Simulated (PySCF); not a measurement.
# C₃H₅BrSi: core binding energies at several levels of theory, part 2 of 3

PySCF 2.14.0. Atoms count from 0. The steps go on from the part before.

### 6 Core-electron binding energies: PBE, X2C

Job settings and geometry (Å):

```
{"job": {"kind": "xps", "xc": "PBE"}, "charge": 0, "multiplicity": 1}
C     -2.242614    -0.202591     0.215664
C     -0.800889    -0.132805     0.085875
C      0.411728    -0.069156    -0.024665
Si     2.215493     0.047995    -0.191215
Br     2.798928     2.167712    -0.573098
H     -2.647146    -1.059996    -0.344311
H     -2.713084     0.712513    -0.176280
H     -2.538600    -0.313366     1.270365
H      2.690821    -0.763068    -1.344158
H      2.885425    -0.391197     1.062544
```

With the program's defaults for keys left out, this is: delta-SCF UKS PBE, pcX-2 on the ionised atom, pcseg-1 elsewhere, spin-free X2C.

The program printed:

```text
ground state, core basis on atom 0 (C), 143 functions
  cycle   1  E = -3005.29538517  |g| = 4.78e-01
  cycle   2  E = -3005.23123833  |g| = 6.59e-01
  cycle   3  E = -3005.35144772  |g| = 1.82e-01
  cycle   4  E = -3005.35832972  |g| = 8.12e-02
  cycle   5  E = -3005.36016524  |g| = 1.52e-02
  cycle   6  E = -3005.36023085  |g| = 4.27e-03
  cycle   7  E = -3005.36023346  |g| = 6.34e-04
  cycle   8  E = -3005.36023331  |g| = 1.58e-04
  E(ground) = -3005.36545297 Eh
hole in C 1s of atom 0
  cycle   1  E = -2994.11560464  |g| = 1.52e+00
  cycle   2  E = -2986.12109561  |g| = 3.32e+00
  cycle   3  E = -2993.62468555  |g| = 1.12e+00
  cycle   4  E = -2994.32850319  |g| = 8.22e-01
  cycle   5  E = -2994.56233024  |g| = 3.89e-01
  cycle   6  E = -2994.63857423  |g| = 2.10e-01
  cycle   7  E = -2994.66456023  |g| = 3.69e-02
  cycle   8  E = -2994.66526727  |g| = 1.42e-02
  cycle   9  E = -2994.66540335  |g| = 3.54e-03
  cycle  10  E = -2994.66540952  |g| = 1.04e-03
  cycle  11  E = -2994.66541422  |g| = 2.51e-04
  E(ion) = -2994.67061869 Eh   <S^2> = 0.7599   hole on atom = 1.000   binding energy = 291.021 eV
ground state, core basis on atom 1 (C), 143 functions
  cycle   1  E = -3005.36428545  |g| = 7.52e-02
  cycle   2  E = -3005.36346553  |g| = 6.01e-02
  cycle   3  E = -3005.36209700  |g| = 9.43e-02
  cycle   4  E = -3005.36435197  |g| = 1.40e-02
  cycle   5  E = -3005.36440931  |g| = 5.39e-04
  cycle   6  E = -3005.36440814  |g| = 1.49e-04
  E(ground) = -3005.36973638 Eh
hole in C 1s of atom 1
  cycle   1  E = -2994.13372423  |g| = 1.53e+00
  cycle   2  E = -2988.33470138  |g| = 2.91e+00
  cycle   3  E = -2993.99864504  |g| = 9.91e-01
  cycle   4  E = -2994.30824305  |g| = 9.03e-01
  cycle   5  E = -2994.62730315  |g| = 4.04e-01
  cycle   6  E = -2994.70637695  |g| = 8.32e-02
  cycle   7  E = -2994.70971525  |g| = 3.39e-02
  cycle   8  E = -2994.71054334  |g| = 1.24e-02
  cycle   9  E = -2994.71065248  |g| = 3.71e-03
  cycle  10  E = -2994.71066356  |g| = 1.15e-03
  cycle  11  E = -2994.71066775  |g| = 7.68e-04
  cycle  12  E = -2994.71066608  |g| = 1.96e-04
  E(ion) = -2994.71600588 Eh   <S^2> = 0.7841   hole on atom = 1.000   binding energy = 289.903 eV
ground state, core basis on atom 2 (C), 143 functions
  cycle   1  E = -3005.36429409  |g| = 7.91e-02
  cycle   2  E = -3005.36102211  |g| = 1.17e-01
  cycle   3  E = -3005.36301550  |g| = 7.73e-02
  cycle   4  E = -3005.36458096  |g| = 4.96e-03
  cycle   5  E = -3005.36459036  |g| = 4.81e-04
  E(ground) = -3005.36979632 Eh
hole in C 1s of atom 2
  cycle   1  E = -2994.16274200  |g| = 1.53e+00
  cycle   2  E = -2988.18152637  |g| = 2.96e+00
  cycle   3  E = -2993.84403443  |g| = 1.08e+00
  cycle   4  E = -2994.53736743  |g| = 6.74e-01
  cycle   5  E = -2994.64643387  |g| = 4.32e-01
  cycle   6  E = -2994.73575283  |g| = 8.69e-02
  cycle   7  E = -2994.74046398  |g| = 3.19e-02
  cycle   8  E = -2994.74117738  |g| = 9.11e-03
  cycle   9  E = -2994.74123803  |g| = 2.33e-03
  cycle  10  E = -2994.74123754  |g| = 8.25e-04
  cycle  11  E = -2994.74123933  |g| = 4.45e-04
  E(ion) = -2994.74649466 Eh   <S^2> = 0.7765   hole on atom = 1.000   binding energy = 289.075 eV
ground state, core basis on atom 3 (Si), 154 functions
  cycle   1  E = -3005.42992319  |g| = 2.68e-01
  cycle   2  E = -3005.42983008  |g| = 5.13e-02
  cycle   3  E = -3005.42944499  |g| = 5.53e-02
  cycle   4  E = -3005.42996598  |g| = 3.11e-02
  cycle   5  E = -3005.43020786  |g| = 7.27e-03
  cycle   6  E = -3005.43022741  |g| = 5.81e-04
  cycle   7  E = -3005.43022434  |g| = 1.39e-04
  E(ground) = -3005.43434031 Eh
hole in Si 1s of atom 3
  cycle   1  E = -2936.56507828  |g| = 4.42e+00
  cycle   2  E = -2935.29237219  |g| = 2.80e+00
  cycle   3  E = -2935.49331416  |g| = 1.76e+00
  cycle   4  E = -2937.16958147  |g| = 9.32e-01
  cycle   5  E = -2937.50319652  |g| = 5.29e-01
  cycle   6  E = -2937.64879345  |g| = 1.07e-01
  cycle   7  E = -2937.65536087  |g| = 5.14e-02
  cycle   8  E = -2937.65711545  |g| = 1.82e-02
  cycle   9  E = -2937.65732275  |g| = 4.38e-03
  cycle  10  E = -2937.65733289  |g| = 1.44e-03
  cycle  11  E = -2937.65733266  |g| = 3.32e-04
  E(ion) = -2937.66144302 Eh   <S^2> = 0.7514   hole on atom = 1.000   binding energy = 1844.194 eV
hole in Si 2p of atom 3
  cycle   1  E = -3001.15316179  |g| = 1.23e+00
  cycle   2  E = -3000.02712826  |g| = 1.77e+00
  cycle   3  E = -3001.06110700  |g| = 8.43e-01
  cycle   4  E = -3001.40369123  |g| = 4.13e-01
  cycle   5  E = -3001.47252230  |g| = 1.80e-01
  cycle   6  E = -3001.49063848  |g| = 3.42e-02
  cycle   7  E = -3001.49146728  |g| = 8.29e-03
  cycle   8  E = -3001.49150332  |g| = 3.89e-03
  cycle   9  E = -3001.49151335  |g| = 1.16e-03
  cycle  10  E = -3001.49151422  |g| = 2.22e-04
  E(ion) = -3001.49559081 Eh   <S^2> = 0.7521   hole on atom = 1.002   binding energy = 107.179 eV
  2p3/2 = 106.903 eV   2p1/2 = 107.532 eV
```

Run time: 15 s. Hardware: 1 thread of Arm Neoverse V1, shared host; peak memory 0.51 GiB.

Binding energies by hole, beside the orbital energy of the ground state; the difference holds orbital relaxation and, for a density functional, its self-interaction error:

```
       hole  stands for                   environment  ΔSCF (eV; 2p as the shell's mean)  −ε (eV)   ⟨S²⟩
  C1s on C0          C0     propargylic methyl carbon                             291.02    270.1  0.760
  C1s on C1          C1                 alkyne carbon                             289.90    269.7  0.784
  C1s on C2          C2                 alkyne carbon                             289.07    268.9  0.777
Si1s on Si3         Si3  silicon bonded to C, Br, 2 H                            1844.19   1784.6  0.751
Si2p on Si3         Si3  silicon bonded to C, Br, 2 H                             107.11     95.1  0.752
```

With the spin-orbit splitting: Si3 2p3/2 106.90, 2p1/2 107.53 eV. The table gives each 2p level as the mean over the whole 2p shell (two parts 2p3/2, one part 2p1/2), which differs a little from the single hole in the log.

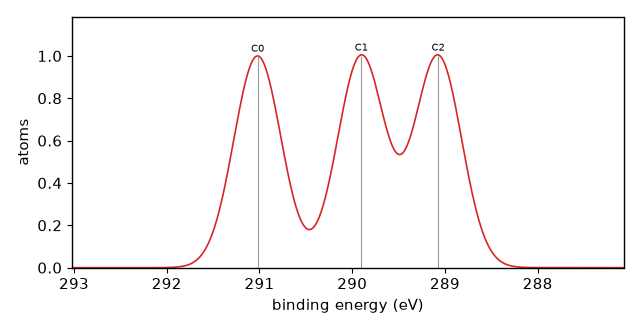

The C1s photoelectron lines, weighted by the number of atoms. Lines are broadened to a width of 0.60 eV (Gaussian).

### 7 Core holes by ΔSCF: HF, X2C

The job, as its differences from that of step 6:

```diff
@@ -1,2 +1,2 @@
-{"job": {"kind": "xps", "xc": "PBE"}, "charge": 0, "multiplicity": 1}
+{"job": {"kind": "xps", "xc": "HF"}, "charge": 0, "multiplicity": 1}
 C     -2.242614    -0.202591     0.215664
```

Method: delta-SCF UKS HF, pcX-2 on the ionised atom, pcseg-1 elsewhere, spin-free X2C.

The program printed:

```text
ground state, core basis on atom 0 (C), 143 functions
  cycle   1  E = -3002.83349437  |g| = 4.14e-01
  cycle   2  E = -3002.89587781  |g| = 1.56e-01
  cycle   3  E = -3002.90308225  |g| = 5.50e-02
  cycle   4  E = -3002.90407172  |g| = 2.43e-02
  cycle   5  E = -3002.90423260  |g| = 2.98e-03
  cycle   6  E = -3002.90423815  |g| = 8.42e-04
  cycle   7  E = -3002.90423864  |g| = 2.96e-04
  E(ground) = -3002.90423864 Eh
hole in C 1s of atom 0
  cycle   1  E = -2991.63218639  |g| = 1.49e+00
  cycle   2  E = -2991.99008145  |g| = 7.32e-01
  cycle   3  E = -2992.16654568  |g| = 1.43e-01
  cycle   4  E = -2992.17438206  |g| = 6.39e-02
  cycle   5  E = -2992.17649354  |g| = 1.65e-02
  cycle   6  E = -2992.17695457  |g| = 9.92e-03
  cycle   7  E = -2992.17839417  |g| = 2.91e-02
  cycle   8  E = -2992.17939623  |g| = 4.96e-02
  cycle   9  E = -2992.18065073  |g| = 9.00e-02
  cycle  10  E = -2992.17769607  |g| = 3.27e-02
  cycle  11  E = -2992.17732730  |g| = 2.83e-02
  cycle  12  E = -2992.17718370  |g| = 2.30e-02
  cycle  13  E = -2992.17737912  |g| = 2.29e-02
  cycle  14  E = -2992.17702587  |g| = 3.59e-02
  cycle  15  E = -2992.17616835  |g| = 6.68e-02
  cycle  16  E = -2992.17792790  |g| = 4.58e-02
  cycle  17  E = -2992.17836654  |g| = 3.71e-02
  cycle  18  E = -2992.17810028  |g| = 2.78e-02
  cycle  19  E = -2992.17976316  |g| = 7.39e-02
  cycle  20  E = -2992.17716625  |g| = 4.46e-02
  cycle  21  E = -2992.17727020  |g| = 5.50e-02
  cycle  22  E = -2992.17836560  |g| = 6.57e-02
  cycle  23  E = -2992.17706710  |g| = 5.23e-02
  cycle  24  E = -2992.21728116  |g| = 7.54e-01
  cycle  25  E = -2992.17829612  |g| = 2.45e-02
  cycle  26  E = -2992.19799674  |g| = 3.53e-01
  cycle  27  E = -2992.18053096  |g| = 2.54e-02
  cycle  28  E = -2992.17733996  |g| = 3.82e-02
  cycle  29  E = -2992.18461039  |g| = 1.17e-01
  cycle  30  E = -2992.18167099  |g| = 6.18e-02
  cycle  31  E = -2992.17785775  |g| = 4.32e-03
  cycle  32  E = -2992.17773782  |g| = 2.32e-03
  cycle  33  E = -2992.17773284  |g| = 2.31e-03
  cycle  34  E = -2992.17776229  |g| = 4.51e-03
  cycle  35  E = -2992.17789588  |g| = 9.22e-03
  cycle  36  E = -2992.17783608  |g| = 7.32e-03
  cycle  37  E = -2992.17770832  |g| = 2.53e-03
  cycle  38  E = -2992.17771067  |g| = 1.91e-03
  cycle  39  E = -2992.17772618  |g| = 1.79e-03
  cycle  40  E = -2992.17769029  |g| = 5.93e-04
  cycle  41  E = -2992.17768859  |g| = 6.42e-04
  cycle  42  E = -2992.17768836  |g| = 2.40e-04
  E(ion) = -2992.17768836 Eh   <S^2> = 0.8488   hole on atom = 1.000   binding energy = 291.884 eV
ground state, core basis on atom 1 (C), 143 functions
  cycle   1  E = -3002.91009634  |g| = 3.05e-02
  cycle   2  E = -3002.91020650  |g| = 5.12e-03
  cycle   3  E = -3002.91021233  |g| = 3.10e-03
  cycle   4  E = -3002.91021452  |g| = 6.26e-04
  cycle   5  E = -3002.91021465  |g| = 2.44e-04
  E(ground) = -3002.91021465 Eh
hole in C 1s of atom 1
  cycle   1  E = -2991.64478231  |g| = 1.50e+00
  cycle   2  E = -2991.84204154  |g| = 1.03e+00
  cycle   3  E = -2992.19505388  |g| = 2.31e-01
  cycle   4  E = -2992.21841300  |g| = 6.38e-02
  cycle   5  E = -2992.22144113  |g| = 2.94e-02
  cycle   6  E = -2992.22381852  |g| = 2.74e-02
  cycle   7  E = -2992.22701280  |g| = 2.60e-02
  cycle   8  E = -2992.23622015  |g| = 1.74e-02
  cycle   9  E = -2992.23697142  |g| = 4.37e-03
  cycle  10  E = -2992.23701082  |g| = 2.89e-03
  cycle  11  E = -2992.23701556  |g| = 2.36e-03
  cycle  12  E = -2992.23704134  |g| = 8.69e-04
  cycle  13  E = -2992.23704496  |g| = 9.93e-05
  E(ion) = -2992.23704496 Eh   <S^2> = 1.3134   hole on atom = 1.000   binding energy = 290.432 eV
ground state, core basis on atom 2 (C), 143 functions
  cycle   1  E = -3002.91030719  |g| = 2.92e-02
  cycle   2  E = -3002.91039169  |g| = 1.29e-02
  cycle   3  E = -3002.91042479  |g| = 6.12e-03
  cycle   4  E = -3002.91043384  |g| = 3.07e-04
  E(ground) = -3002.91043384 Eh
hole in C 1s of atom 2
  cycle   1  E = -2991.68668254  |g| = 1.50e+00
  cycle   2  E = -2991.91812000  |g| = 9.75e-01
  cycle   3  E = -2992.23985072  |g| = 2.13e-01
  cycle   4  E = -2992.25931616  |g| = 5.48e-02
  cycle   5  E = -2992.26149136  |g| = 2.46e-02
  cycle   6  E = -2992.26331397  |g| = 2.13e-02
  cycle   7  E = -2992.26628106  |g| = 1.73e-02
  cycle   8  E = -2992.26934478  |g| = 1.03e-02
  cycle   9  E = -2992.26961623  |g| = 1.86e-03
  cycle  10  E = -2992.26962272  |g| = 8.65e-04
  cycle  11  E = -2992.26962441  |g| = 4.14e-04
  E(ion) = -2992.26962441 Eh   <S^2> = 1.0924   hole on atom = 1.000   binding energy = 289.551 eV
ground state, core basis on atom 3 (Si), 154 functions
  cycle   1  E = -3002.97447991  |g| = 7.38e-02
  cycle   2  E = -3002.97472026  |g| = 8.78e-03
  cycle   3  E = -3002.97473650  |g| = 3.24e-03
  cycle   4  E = -3002.97473933  |g| = 1.06e-03
  cycle   5  E = -3002.97473975  |g| = 5.07e-04
  cycle   6  E = -3002.97473985  |g| = 9.61e-05
  E(ground) = -3002.97473985 Eh
hole in Si 1s of atom 3
  cycle   1  E = -2933.97668851  |g| = 4.32e+00
  cycle   2  E = -2934.86563856  |g| = 1.06e+00
  cycle   3  E = -2935.00741983  |g| = 2.12e-01
  cycle   4  E = -2935.02619274  |g| = 9.41e-02
  cycle   5  E = -2935.03078608  |g| = 1.40e-02
  cycle   6  E = -2935.03092192  |g| = 4.64e-03
  cycle   7  E = -2935.03096110  |g| = 2.10e-03
  cycle   8  E = -2935.03097443  |g| = 1.18e-03
  cycle   9  E = -2935.03097951  |g| = 8.18e-04
  cycle  10  E = -2935.03098262  |g| = 6.33e-04
  cycle  11  E = -2935.03098496  |g| = 5.63e-04
  cycle  12  E = -2935.03098811  |g| = 4.90e-04
  E(ion) = -2935.03098811 Eh   <S^2> = 0.7557   hole on atom = 1.000   binding energy = 1848.844 eV
hole in Si 2p of atom 3
  cycle   1  E = -2998.69234874  |g| = 1.21e+00
  cycle   2  E = -2998.94086805  |g| = 4.84e-01
  cycle   3  E = -2999.01023993  |g| = 1.18e-01
  cycle   4  E = -2999.01723002  |g| = 3.64e-02
  cycle   5  E = -2999.01804215  |g| = 1.06e-02
  cycle   6  E = -2999.01818004  |g| = 5.44e-03
  cycle   7  E = -2999.01827087  |g| = 2.79e-03
  cycle   8  E = -2999.01830132  |g| = 1.61e-03
  cycle   9  E = -2999.01830707  |g| = 9.85e-04
  cycle  10  E = -2999.01830916  |g| = 6.37e-04
  cycle  11  E = -2999.01831056  |g| = 5.62e-04
  cycle  12  E = -2999.01831217  |g| = 5.21e-04
  cycle  13  E = -2999.01831630  |g| = 4.18e-04
  E(ion) = -2999.01831630 Eh   <S^2> = 0.7666   hole on atom = 1.002   binding energy = 107.660 eV
  2p3/2 = 107.442 eV   2p1/2 = 108.036 eV
```

Run time: 35 s. Hardware: 1 thread of Arm Neoverse V1, shared host; peak memory 0.52 GiB.

Binding energies by hole, beside the orbital energy of the ground state; the difference holds orbital relaxation and, for a density functional, its self-interaction error:

```
       hole  stands for                   environment  ΔSCF (eV; 2p as the shell's mean)  −ε (eV)   ⟨S²⟩
  C1s on C0          C0     propargylic methyl carbon                             291.88    306.7  0.849
  C1s on C1          C1                 alkyne carbon                  290.43 (doubtful)    306.5  1.313
  C1s on C2          C2                 alkyne carbon                  289.55 (doubtful)    305.4  1.092
Si1s on Si3         Si3  silicon bonded to C, Br, 2 H                            1848.84   1877.5  0.756
Si2p on Si3         Si3  silicon bonded to C, Br, 2 H                             107.64    116.5  0.767
```

Doubtful: the ion did not converge, its hole moved, or its ⟨S²⟩ is well above 0.75.

With the spin-orbit splitting: Si3 2p3/2 107.44, 2p1/2 108.04 eV. The table gives each 2p level as the mean over the whole 2p shell (two parts 2p3/2, one part 2p1/2), which differs a little from the single hole in the log.

### 8 X-ray photoelectron lines: SCAN, X2C

The job, as its differences from that of step 7:

```diff
@@ -1,2 +1,2 @@
-{"job": {"kind": "xps", "xc": "HF"}, "charge": 0, "multiplicity": 1}
+{"job": {"kind": "xps", "basis": "pcX-1"}, "charge": 0, "multiplicity": 1}
 C     -2.242614    -0.202591     0.215664
```

Method: delta-SCF UKS SCAN, pcX-1 on the ionised atom, pcseg-1 elsewhere, spin-free X2C.

The program printed:

```text
ground state, core basis on atom 0 (C), 122 functions
  cycle   1  E = -3005.88626421  |g| = 4.45e-01
  cycle   2  E = -3005.85592771  |g| = 5.34e-01
  cycle   3  E = -3005.93674691  |g| = 1.52e-01
  cycle   4  E = -3005.94196504  |g| = 6.28e-02
  cycle   5  E = -3005.94307205  |g| = 1.14e-02
  cycle   6  E = -3005.94311012  |g| = 3.14e-03
  cycle   7  E = -3005.94311327  |g| = 7.45e-04
  cycle   8  E = -3005.94311199  |g| = 1.97e-04
  E(ground) = -3006.12598937 Eh
hole in C 1s of atom 0
  cycle   1  E = -2994.66227222  |g| = 1.50e+00
  cycle   2  E = -2989.17530145  |g| = 2.99e+00
  cycle   3  E = -2994.46623642  |g| = 9.75e-01
  cycle   4  E = -2994.94271647  |g| = 7.22e-01
  cycle   5  E = -2995.16211872  |g| = 2.78e-01
  cycle   6  E = -2995.20376329  |g| = 1.32e-01
  cycle   7  E = -2995.21431140  |g| = 2.07e-02
  cycle   8  E = -2995.21457761  |g| = 7.36e-03
  cycle   9  E = -2995.21462349  |g| = 2.86e-03
  cycle  10  E = -2995.21462953  |g| = 1.85e-03
  cycle  11  E = -2995.21463800  |g| = 1.08e-03
  cycle  12  E = -2995.21464170  |g| = 6.24e-04
  cycle  13  E = -2995.21464497  |g| = 3.75e-04
  E(ion) = -2995.39671437 Eh   <S^2> = 0.7694   hole on atom = 1.000   binding energy = 291.958 eV
ground state, core basis on atom 1 (C), 122 functions
  cycle   1  E = -3005.94328570  |g| = 4.79e-02
  cycle   2  E = -3005.94166571  |g| = 9.21e-02
  cycle   3  E = -3005.94357361  |g| = 2.99e-02
  cycle   4  E = -3005.94381600  |g| = 3.46e-03
  cycle   5  E = -3005.94381757  |g| = 1.02e-03
  cycle   6  E = -3005.94381840  |g| = 1.63e-04
  E(ground) = -3006.12780367 Eh
hole in C 1s of atom 1
  cycle   1  E = -2994.67706769  |g| = 1.51e+00
  cycle   2  E = -2989.46188234  |g| = 2.71e+00
  cycle   3  E = -2994.64273447  |g| = 9.16e-01
  cycle   4  E = -2994.96037182  |g| = 7.68e-01
  cycle   5  E = -2995.19431761  |g| = 3.58e-01
  cycle   6  E = -2995.25562486  |g| = 6.84e-02
  cycle   7  E = -2995.25817043  |g| = 2.63e-02
  cycle   8  E = -2995.25890342  |g| = 1.13e-02
  cycle   9  E = -2995.25913795  |g| = 7.49e-03
  cycle  10  E = -2995.25929869  |g| = 4.48e-03
  cycle  11  E = -2995.25936978  |g| = 2.20e-03
  cycle  12  E = -2995.25937868  |g| = 1.08e-03
  cycle  13  E = -2995.25937774  |g| = 3.18e-04
  E(ion) = -2995.44143944 Eh   <S^2> = 0.8623   hole on atom = 1.000   binding energy = 290.791 eV
ground state, core basis on atom 2 (C), 122 functions
  cycle   1  E = -3005.94271419  |g| = 6.58e-02
  cycle   2  E = -3005.93481296  |g| = 1.83e-01
  cycle   3  E = -3005.94369725  |g| = 1.09e-02
  cycle   4  E = -3005.94372657  |g| = 3.64e-03
  cycle   5  E = -3005.94373346  |g| = 6.18e-04
  cycle   6  E = -3005.94373002  |g| = 1.57e-04
  E(ground) = -3006.12751790 Eh
hole in C 1s of atom 2
  cycle   1  E = -2994.70804510  |g| = 1.51e+00
  cycle   2  E = -2991.95693900  |g| = 2.37e+00
  cycle   3  E = -2994.97995036  |g| = 6.48e-01
  cycle   4  E = -2995.13183085  |g| = 5.88e-01
  cycle   5  E = -2995.25940793  |g| = 2.47e-01
  cycle   6  E = -2995.28743467  |g| = 5.44e-02
  cycle   7  E = -2995.28946431  |g| = 1.58e-02
  cycle   8  E = -2995.28981694  |g| = 7.77e-03
  cycle   9  E = -2995.28998419  |g| = 5.02e-03
  cycle  10  E = -2995.29005349  |g| = 2.86e-03
  cycle  11  E = -2995.29006808  |g| = 1.31e-03
  cycle  12  E = -2995.29006887  |g| = 5.15e-04
  cycle  13  E = -2995.29006913  |g| = 1.97e-04
  E(ion) = -2995.47236440 Eh   <S^2> = 0.8268   hole on atom = 1.000   binding energy = 289.941 eV
ground state, core basis on atom 3 (Si), 134 functions
  cycle   1  E = -3006.03977162  |g| = 1.85e-01
  cycle   2  E = -3006.03726052  |g| = 1.09e-01
  cycle   3  E = -3006.03086162  |g| = 1.86e-01
  cycle   4  E = -3006.04024951  |g| = 1.42e-02
  cycle   5  E = -3006.04029677  |g| = 4.51e-03
  cycle   6  E = -3006.04030275  |g| = 4.08e-04
  E(ground) = -3006.18010567 Eh
hole in Si 1s of atom 3
  cycle   1  E = -2937.06945333  |g| = 4.35e+00
  cycle   2  E = -2936.63046986  |g| = 2.32e+00
  cycle   3  E = -2936.72111960  |g| = 1.45e+00
  cycle   4  E = -2937.86140979  |g| = 6.99e-01
  cycle   5  E = -2938.07565703  |g| = 3.04e-01
  cycle   6  E = -2938.12727968  |g| = 6.30e-02
  cycle   7  E = -2938.12975095  |g| = 2.23e-02
  cycle   8  E = -2938.13008998  |g| = 8.55e-03
  cycle   9  E = -2938.13013833  |g| = 2.30e-03
  cycle  10  E = -2938.13013967  |g| = 8.14e-04
  cycle  11  E = -2938.13014155  |g| = 2.69e-04
  E(ion) = -2938.27663084 Eh   <S^2> = 0.7525   hole on atom = 1.000   binding energy = 1847.748 eV
hole in Si 2p of atom 3
  cycle   1  E = -3001.72686355  |g| = 1.23e+00
  cycle   2  E = -3001.12827198  |g| = 1.39e+00
  cycle   3  E = -3001.71039492  |g| = 7.51e-01
  cycle   4  E = -3002.01417035  |g| = 2.80e-01
  cycle   5  E = -3002.04799262  |g| = 1.10e-01
  cycle   6  E = -3002.05515710  |g| = 2.10e-02
  cycle   7  E = -3002.05546744  |g| = 4.16e-03
  cycle   8  E = -3002.05547698  |g| = 1.94e-03
  cycle   9  E = -3002.05548020  |g| = 6.47e-04
  cycle  10  E = -3002.05547744  |g| = 3.43e-04
  E(ion) = -3002.20456149 Eh   <S^2> = 0.7520   hole on atom = 1.003   binding energy = 108.180 eV
  2p3/2 = 107.916 eV   2p1/2 = 108.540 eV
```

Wall time 19 s (1 thread of Arm Neoverse V1, shared host); peak memory 0.52 GiB.

The holes in one table. −ε is the ground-state orbital energy:

```
       hole  stands for                   environment  ΔSCF (eV; 2p as the shell's mean)  −ε (eV)   ⟨S²⟩
  C1s on C0          C0     propargylic methyl carbon                             291.96    274.6  0.769
  C1s on C1          C1                 alkyne carbon                  290.79 (doubtful)    274.2  0.862
  C1s on C2          C2                 alkyne carbon                             289.94    273.4  0.827
Si1s on Si3         Si3  silicon bonded to C, Br, 2 H                            1847.75   1794.6  0.752
Si2p on Si3         Si3  silicon bonded to C, Br, 2 H                             108.12     97.4  0.752
```

Doubtful: the ion did not converge, its hole moved, or its ⟨S²⟩ is well above 0.75.

With the spin-orbit splitting: Si3 2p3/2 107.92, 2p1/2 108.54 eV. The table gives each 2p level as the mean over the whole 2p shell (two parts 2p3/2, one part 2p1/2), which differs a little from the single hole in the log.

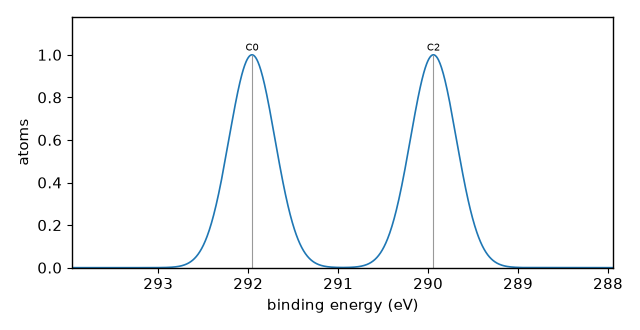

The C1s photoelectron lines, weighted by the number of atoms. Only 2 of the 3 C atoms are covered by sound results. Lines are broadened to a width of 0.60 eV (Gaussian).

(Continued in part 3 of 3.)
